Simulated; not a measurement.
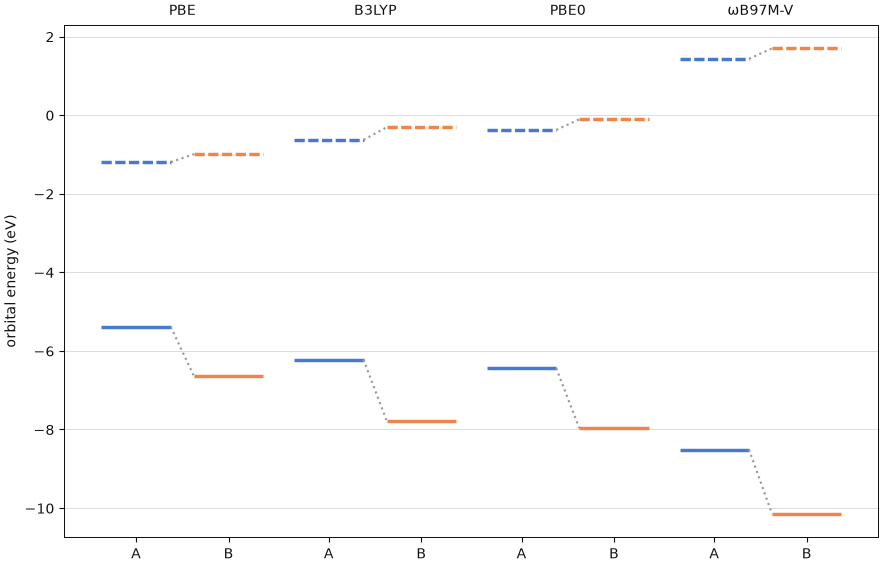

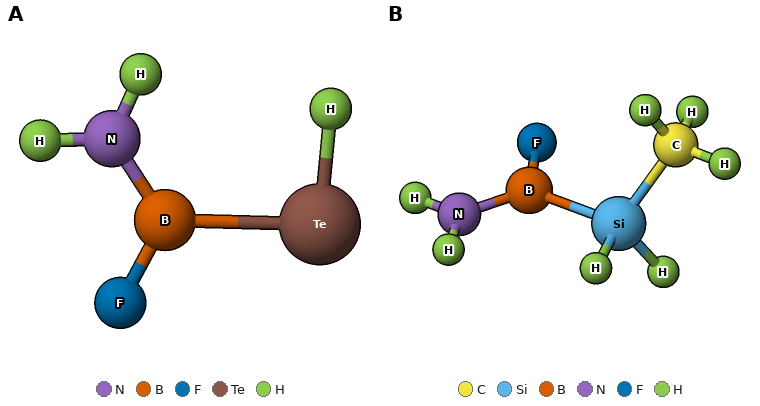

One change: A, BNH₃TeF (SMILES NB(F)[TeH]), becomes B, CH₇BFNSi (SMILES C[SiH2]B(N)F). TeH on B is replaced by CH₅Si (bound through Si). HOMO (solid) and LUMO (dashed) computed in def2-TZVPP at PBE0-D4/def2-TZVP geometries, both minima by their frequencies, gas phase. Empty levels above zero depend strongly on the basis.

What does the change do to HOMO and LUMO?

Answer. PBE: the HOMO falls by 1.25 eV, the LUMO rises by 0.21 eV, and the separation goes from 4.20 to 5.65 eV. B3LYP: the HOMO falls by 1.56 eV, the LUMO rises by 0.32 eV, and the separation goes from 5.59 to 7.47 eV. PBE0: the HOMO falls by 1.53 eV, the LUMO rises by 0.27 eV, and the separation goes from 6.07 to 7.87 eV. ωB97M-V: the HOMO falls by 1.64 eV, the LUMO rises by 0.27 eV, and the separation goes from 9.94 to 11.85 eV.

Do the functionals agree on the effect?

Answer. They agree on the direction for both levels; the HOMO shift lies between −1.64 and −1.25 eV and the LUMO shift between 0.21 and 0.32 eV, while the separations themselves differ by up to 6.2 eV between functionals.

Caveats: core potentials past krypton; spin-orbit coupling is left out, and with Te it can shift these values; one conformer of each flexible molecule.
